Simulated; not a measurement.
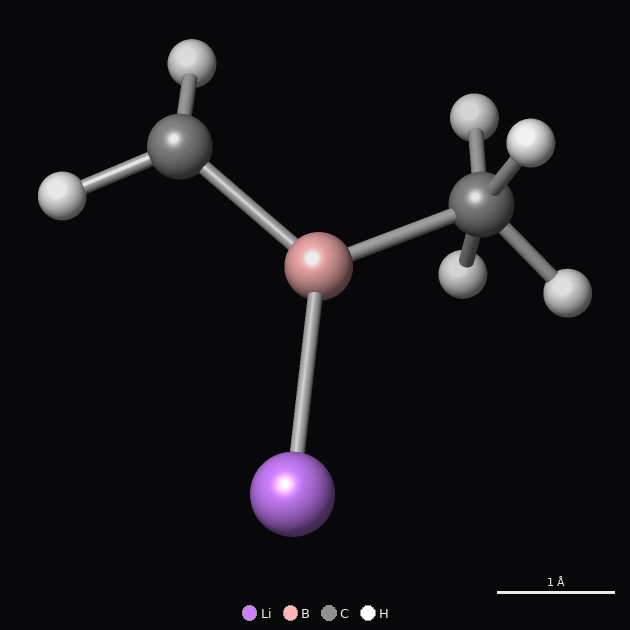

Starting geometry of the run.

Input:

```yaml
crystal:
  periodic: [false, false, false]
  atoms:
    - {symbol: Li, position_ang: [-2.590636, -0.493294, -0.997831]}
    - {symbol: B, position_ang: [-0.503150, -0.154180, -0.282925]}
    - {symbol: C, position_ang: [0.328108, 1.127738, -0.674280]}
    - {symbol: C, position_ang: [0.190607, -1.090959, 0.779421]}
    - {symbol: H, position_ang: [0.085758, 1.588301, -1.634322]}
    - {symbol: H, position_ang: [0.433691, -1.729417, -0.031061]}
    - {symbol: H, position_ang: [1.418832, 1.010756, -0.595738]}
    - {symbol: H, position_ang: [-0.144257, -2.130113, 0.801468]}
    - {symbol: H, position_ang: [-0.116604, -0.664912, 1.750364]}
    - {symbol: H, position_ang: [1.290033, -1.066762, 0.766248]}
basis:
  gaussian: {orbitals: def2-SVP}
hamiltonian: {xc: pbe, dispersion: d4}
relax: {f_tol: 0.03, max_steps: 250}
```

Command:

```sh
dft run in.yaml --threads 2 --pin off --events-out ev --progress --plain --max-ram 4352MiB
```

Output (its end):

```
mean field -3042.89395345 eV, -111.8242902417 hartree, gradient 2.0e-5 eV, S^2 0.000000; 1 other end points of the search recorded, 0 dependent functions left out
the calculation of the forces begins
reference -3042.89400768 eV, -111.8242922346 hartree; 13, 13 occupied and 68, 68 virtual orbitals, 954 factors
Total energy: -3043.02382869 eV, -111.8290630687 hartree
Atom 0 at    -2.896851    -0.393100    -1.068544 Å, force     0.005348     0.002921     0.000320 eV/Å
Atom 1 at    -1.046649     0.629389    -1.136819 Å, force    -0.015700    -0.009442    -0.004065 eV/Å
Atom 2 at     0.199918     1.303605    -1.170257 Å, force     0.024750     0.016718     0.011317 eV/Å
Atom 3 at     0.534169    -1.670069     1.126452 Å, force     0.011791    -0.008935    -0.004448 eV/Å
Atom 4 at     0.379981     2.193881    -1.802160 Å, force    -0.006184    -0.015404     0.004870 eV/Å
Atom 5 at     0.356596    -1.774011     0.038632 Å, force     0.003829     0.000326     0.023001 eV/Å
Atom 6 at     1.070431     0.991786    -0.563986 Å, force    -0.008278     0.006801    -0.013314 eV/Å
Atom 7 at     0.297601    -2.618789     1.646128 Å, force     0.001903     0.018992    -0.014305 eV/Å
Atom 8 at    -0.100742    -0.853139     1.518710 Å, force     0.008942    -0.005091    -0.003307 eV/Å
Atom 9 at     1.597929    -1.412395     1.293189 Å, force    -0.026401    -0.006885    -0.000068 eV/Å
Dipole moment:    -1.116347    -0.605782     0.032862 e Å
```

The run behind this (10 atoms in its input) took 25 s of wall time on 2 threads of Arm Neoverse V2. The host was shared, so the time is rough. The program was a development build.
